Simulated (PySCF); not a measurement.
**NMR shielding calculation, with input and output: SiNH5S**

- system: SiNH5S, SMILES N[SiH2]S
- method: GIAO PBE0/pcSseg-1 NMR shielding, non-relativistic, gas phase (PySCF 2.14.0)

The geometry comes from this level: GFN2-xTB. Figures and captions count atoms from 1; the log counts them from 0 in places.

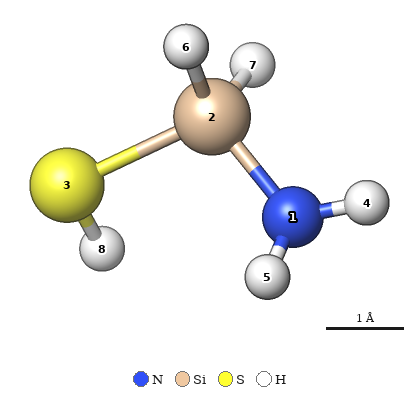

Figure 1. The structure (ball-and-stick view, seen at a tilt; atoms are numbered from 1 in the order of the input).

**Input file**
```
{"job": {"kind": "nmr", "xc": "PBE0", "basis": "pcSseg-1"}, "charge": 0, "multiplicity": 1}
N     -0.896707    -0.731254     0.334529
Si     0.117864     0.650947     0.235059
S      1.393016     0.302140    -1.461740
H     -1.562509    -0.799315     1.086305
H     -1.281546    -1.127067    -0.509392
H     -0.482115     1.942693    -0.076178
H      0.914384     0.668528     1.453205
H      1.806672    -0.897259    -1.086353
```

The first line tells a small driver script what to run in PySCF; the rest is the geometry in Å.

Launch command:
```bash
OMP_NUM_THREADS=1 python <driver script> task.json out
```

**What the program printed**
```
coarse grid: 7416 points
cycle   1  E = -745.0703195062  dE =  1.175e-01  |g| = 4.251e-01  |ddm| = 2.475e+00
cycle   2  E = -745.0479932454  dE =  2.233e-02  |g| = 5.439e-01  |ddm| = 8.792e-01
cycle   3  E = -745.1115211553  dE = -6.353e-02  |g| = 4.982e-02  |ddm| = 5.155e-01
cycle   4  E = -745.1121083596  dE = -5.872e-04  |g| = 1.997e-02  |ddm| = 7.906e-02
cycle   5  E = -745.1122000824  dE = -9.172e-05  |g| = 2.235e-03  |ddm| = 2.402e-02
cycle   6  E = -745.1122011795  dE = -1.097e-06  |g| = 8.212e-04  |ddm| = 3.824e-03
final grid: 61528 points
cycle   7  E = -745.1277780683  dE = -9.211e-06  |g| = 6.010e-03  |ddm| = 1.363e-02
cycle   8  E = -745.1277710493  dE =  7.019e-06  |g| = 8.287e-03  |ddm| = 1.205e-02
cycle   9  E = -745.1277855544  dE = -1.451e-05  |g| = 4.564e-04  |ddm| = 7.010e-03
cycle  10  E = -745.1277855938  dE = -3.936e-08  |g| = 8.195e-05  |ddm| = 5.444e-04
cycle  11  E = -745.1277855954  dE = -1.611e-09  |g| = 2.239e-05  |ddm| = 1.258e-04
cycle  12  E = -745.1277855956  dE = -1.589e-10  |g| = 6.157e-06  |ddm| = 3.369e-05
```

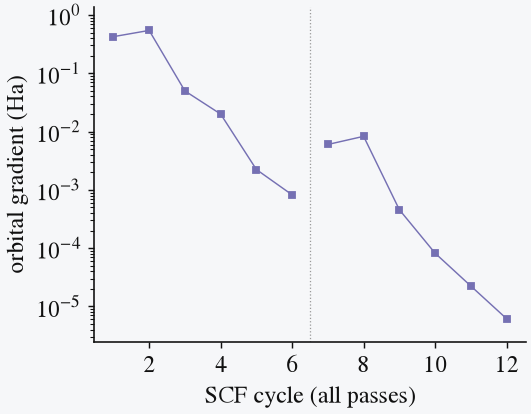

Figure 2. Convergence of the self-consistent field: orbital gradient against the SCF cycle. The dotted line marks the change from a coarse to the final integration grid. The first 6 cycles use a coarse grid, the final grid takes over at cycle 7, and the field converges after 12 cycles in all.

```
converged SCF energy = -745.1277855956

GIAO shielding tensors (ppm)
atom      isotropic    diamagn.    paramagn.     s11        s22        s33       span
  0 N      248.780     318.267     -69.487    205.054    251.286    289.999     84.944
  1 Si     375.876     878.769    -502.893    328.110    369.011    430.506    102.396
  2 S      735.486    1057.790    -322.304    620.922    705.344    880.192    259.270
  3 H       31.471      30.723       0.748     23.731     26.510     44.173     20.442
  4 H       31.356      31.555      -0.198     24.009     28.724     41.337     17.328
  5 H       26.465      28.739      -2.274     22.516     24.544     32.335      9.819
  6 H       26.435      29.049      -2.615     22.631     24.608     32.064      9.433
  7 H       31.315      31.048       0.266     23.684     27.563     42.696     19.012
```

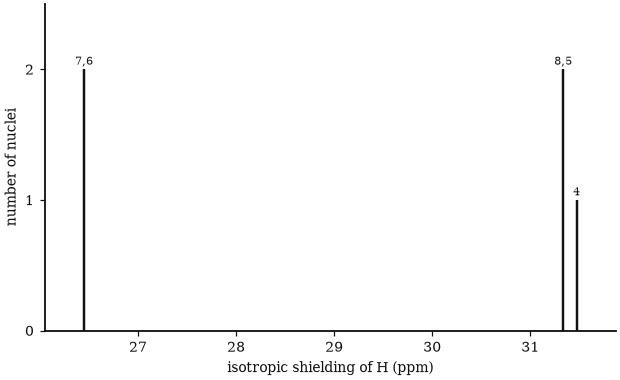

Figure 3. Isotropic shieldings of the hydrogen nuclei in this fixed geometry, labelled by atom number; shielding grows to the right, so chemical shift grows to the left. The least shielded is H7 (26.4 ppm), the most shielded H4 (31.5 ppm).

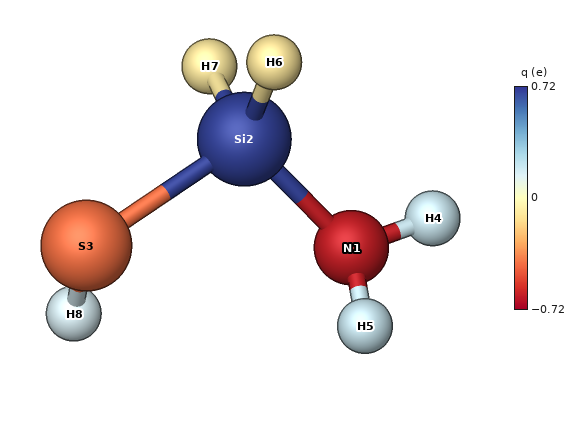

Figure 4. Mulliken charges, as the colour of each atom (ball-and-stick view, seen at a tilt; atoms are numbered from 1 in the order of the input; Mulliken charges depend strongly on the basis). By element: N −0.62, Si +0.68, S −0.42 and H −0.10 to +0.20 e.

**Key numbers**

| quantity | value |
| --- | --- |
| outcome | converged |
| total energy | −745.127786 hartree |
| HOMO | −7.32 eV |
| LUMO | 0.50 eV |
| dipole moment | 2.50 D |
| isotropic shielding, N | 248.8 ppm |
| isotropic shielding, Si | 375.9 ppm |
| isotropic shielding, S | 735.5 ppm |
| isotropic shielding, H | 26.4 to 31.5 ppm |
| hardware | 1 CPU thread, shared host |
| wall time | 5.3 s |
| peak memory | 0.39 GiB |

Hardware used: one thread of Arm Neoverse V1. The machine was shared with other jobs.
